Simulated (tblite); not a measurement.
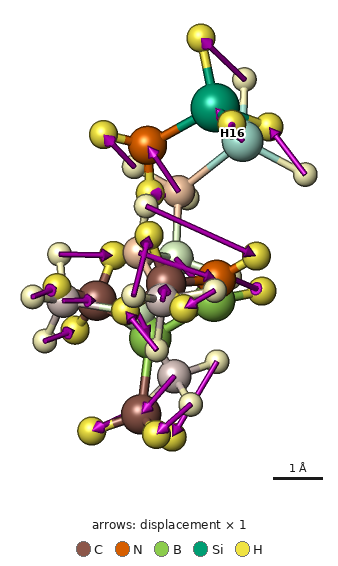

This is a relaxation of C$_{3}$H$_{16}$B$_{2}$N$_{2}$Si. The starting structure is drawn faded, the final one solid; purple arrows show the displacements, at their true length. The two geometries are superimposed by the best rigid fit.

A ball-and-stick model, seen from a free direction.

Theory: GFN2-xTB geometry optimisation, gas phase (tblite 0.8.0). 

Atoms of which element are displaced furthest, and by how much?

Hydrogen: up to 2.53 Å, against 1.74 Å for nitrogen.

What did the optimiser do to the structure, and how much energy did it gain?

Over 276 geometry steps the energy falls by 33.3 kcal/mol. The atom that moves furthest after the best rigid fit is an H atom (2.53 Å). By element the largest moves are H 2.53 Å, N 1.74 Å, B 1.23 Å, C 1.16 Å, Si 0.99 Å. Near-neighbour distances that change, for instance: B–N 1.543 → 3.477 Å, B–Si 2.781 → 4.038 Å, B–N 1.562 → 1.385 Å, N–Si 1.795 → 1.718 Å. Bonds break: B–N (1.54 → 3.48 Å). Bond angles that change, for instance: C–N–B 111.8° → 127.3°, N–B–B 109.1° → 124.3°, B–B–H 107.8° → 121.2°. Among other motions, groups turn about B–C by about 35°, B–C by about 20°.

The GFN2-xTB geometry optimisation behind this (24 atoms in its input) took 2 s of wall time on one thread of Arm Neoverse V2, with a peak memory of 0.19 GiB. The host was shared with other jobs.
